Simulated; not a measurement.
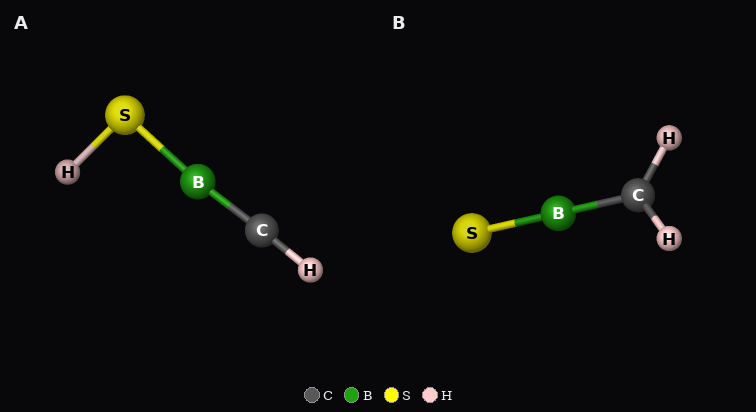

2 stationary structures of one formula. The species has charge +1 and is a spin singlet. Geometries: PBE0-D4/def2-TZVP. Electronic energies: RHF-CCSD(T) (frozen core)/def2-TZVPP, without zero-point energy. No frequency run is at hand to confirm each as a minimum.

**Which structure is the most stable?**

B is lowest; A lies 179.6 kJ/mol above it.

Of two timed runs behind this (CCSD(T)/def2-TZVPP; inputs of 5 atoms), the shorter took 11 s of wall time and the longer 13 s, on 2 threads of Intel Xeon. The hosts were shared with other jobs. The program was a development build.
